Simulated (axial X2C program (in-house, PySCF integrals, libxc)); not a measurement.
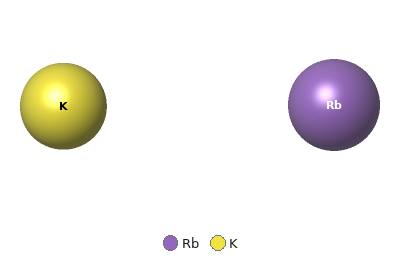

Fig. 1: The molecule at the reference distance of 4.664 Å.

## Relativistic diatomic calculation for RbK⁻

RbK⁻, single determinant with Ω = 3/2 (not the lowest found). Computed at this level: PBE0, two-component X2C with atomic mean-field Coulomb and Gaunt terms, Rb dyall-av3z, K dyall-av3z (cores contracted) (axial X2C program (in-house, PySCF integrals, libxc)).

Log:
```
two-component X2C + atomic mean field  PBE0
basis functions 204  fitting functions 1013  grid points 5811
iter        total energy     max residual
   1      -3581.614510069     1.20e-05
   2      -3581.614510099     1.39e-05
   3      -3581.614510117     7.89e-06
   4      -3581.614510139     7.22e-06
   5      -3581.614510176     6.67e-06
   6      -3581.614510260     4.01e-06
   7      -3581.614510314     8.20e-07
   8      -3581.614510316     4.98e-07
   9      -3581.614510316     3.11e-07
converged
one-electron -5119.33089872  Coulomb 1594.03612789  exact exchange -33.13405028  xc functional -101.62349675  nuclear repulsion 79.76234547  atomic mean-field constant -1.32453793
```

The points of the curve:

| R (Å) | E (hartree) | dipole (D; origin at the first atom, positive when the second is positive) | highest filled (eV) | lowest empty (eV) |
| --- | --- | --- | --- | --- |
| 4.058 | −3581.616795 | 8.31 | 0.24 | 0.16 |
| 4.244 | −3581.616656 | 8.21 | 0.24 | 0.11 |
| 4.384 | −3581.616166 | 8.05 | 0.24 | 0.07 |
| 4.524 | −3581.615421 | 7.78 | 0.24 | 0.05 |
| 4.664 | −3581.614510 | 7.24 | 0.24 | 0.05 |
| 4.827 | −3581.613347 | 6.38 | 0.25 | 0.06 |
| 4.990 | −3581.612141 | 5.50 | 0.25 | 0.06 |
| 5.200 | −3581.610602 | 4.43 | 0.26 | 0.07 |
| 5.457 | −3581.608814 | 3.29 | 0.27 | 0.08 |

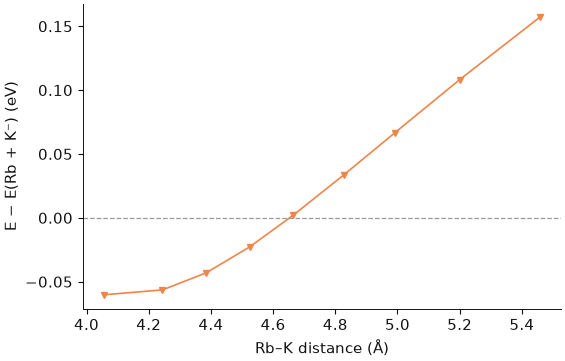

Fig. 2: Energy at 9 bond lengths, for one set of occupations held fixed; the line joins the points. The lowest point is at 4.06 Å, the end of the range, so no minimum is bracketed. The lowest point lies 0.06 eV below Rb + K⁻.

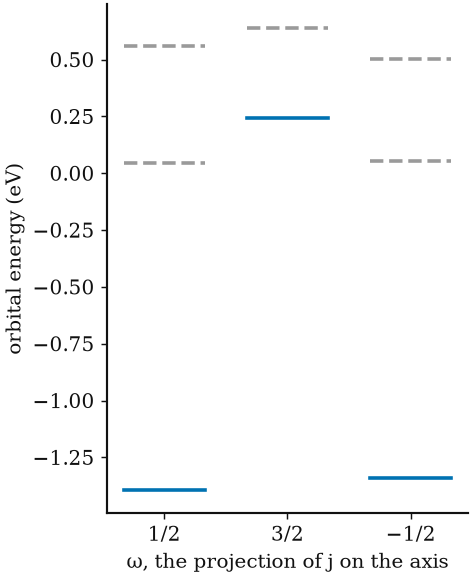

Fig. 3: Orbital energies near the frontier at 4.66 Å, filled (solid) and empty (dashed). The highest filled spinor (3/2; 89 % Rb p, 10 % K p) lies at 0.24 eV, the lowest empty one (1/2; 28 % K s, 27 % Rb p) at 0.05 eV. A filled level above zero is held only by the finite basis .

Input file:
```
{"zs": [37, 19], "q": -1, "bas": ["dyall-av3z", "dyall-av3z"], "levels": ["PBE0", "HF", "r2SCAN", "PBEsol"], "cc": false, "r0": 4.06, "npts": 10, "nst": 2, "ntry": 6}
```

The line is the task of a batch: nuclear charges, charge, bases, the levels to run, a first guess of the distance and further settings. This report covers PBE0 with spin-orbit coupling. The log is that of the reference distance 4.664 Å, started from orbitals converged before.

Launched within a batch (the task file carries these settings):
```bash
python <driver script> task.json out
```

Key numbers:

- outcome: converged; a filled level lies above zero
- hardware: 1 CPU thread, shared host
- wall time: 18 s

Notes:

The highest filled level (PBE0, up to 0.27 eV) lies above zero. That is common for anions, where the functional's self-interaction leaves the outer electrons unbound; only the finite basis holds them, so such levels depend on it. Limits: at long range the curve rises above Rb + K⁻, so this determinant doesn't dissociate to them; 9 of the 10 points asked for were kept; at every distance an empty level lies below a filled one, since the occupations are held fixed.
